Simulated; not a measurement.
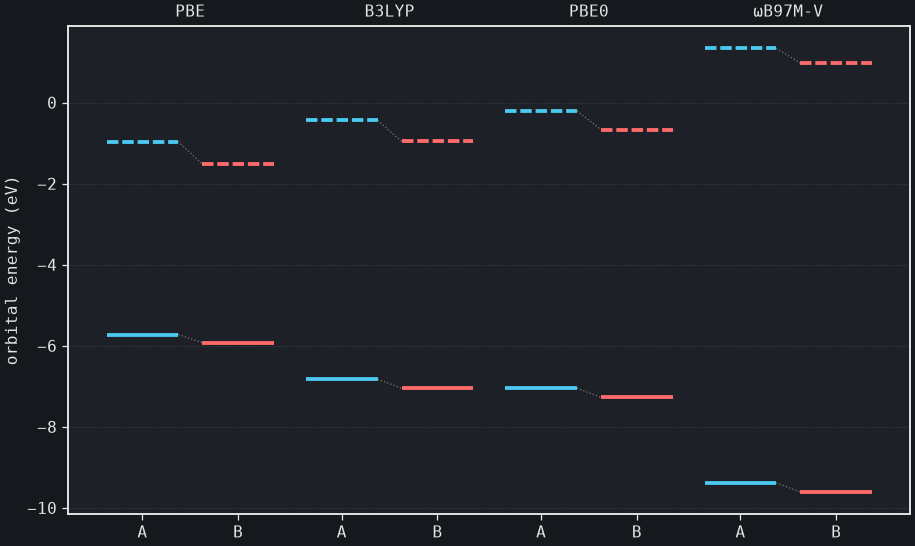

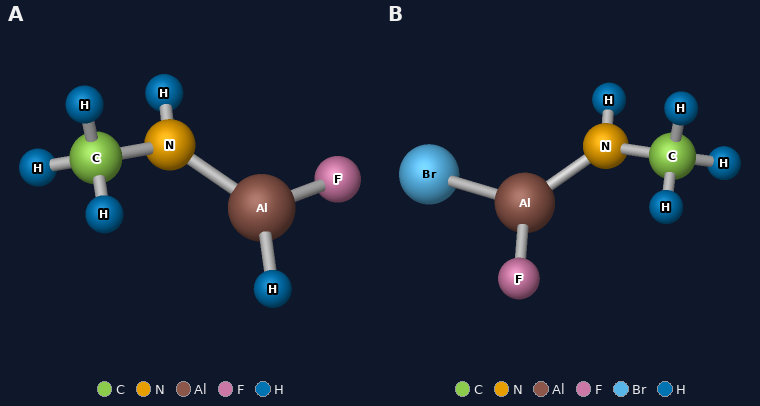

One change: A, CH₅AlFN (SMILES C[NH][AlH][F]), becomes B, CH₄AlBrFN (SMILES C[NH][Al]([F])[Br]). H on Al is replaced by Br. HOMO (solid) and LUMO (dashed) computed in def2-TZVPP at PBE0-D4/def2-TZVP geometries, both minima by their frequencies, gas phase. Empty levels above zero depend strongly on the basis.

What does the change do to HOMO and LUMO?

Answer. PBE: the HOMO falls by 0.20 eV, the LUMO falls by 0.56 eV, and the separation goes from 4.76 to 4.41 eV. B3LYP: the HOMO falls by 0.22 eV, the LUMO falls by 0.52 eV, and the separation goes from 6.39 to 6.09 eV. PBE0: the HOMO falls by 0.23 eV, the LUMO falls by 0.46 eV, and the separation goes from 6.84 to 6.61 eV. ωB97M-V: the HOMO falls by 0.22 eV, the LUMO falls by 0.36 eV, and the separation goes from 10.72 to 10.59 eV.

Do the functionals agree on the effect?

Answer. They agree on the direction for both levels; the HOMO shift lies between −0.23 and −0.20 eV and the LUMO shift between −0.56 and −0.36 eV, while the separations themselves differ by up to 6.2 eV between functionals.

Known limits of this run: one conformer of each flexible molecule.
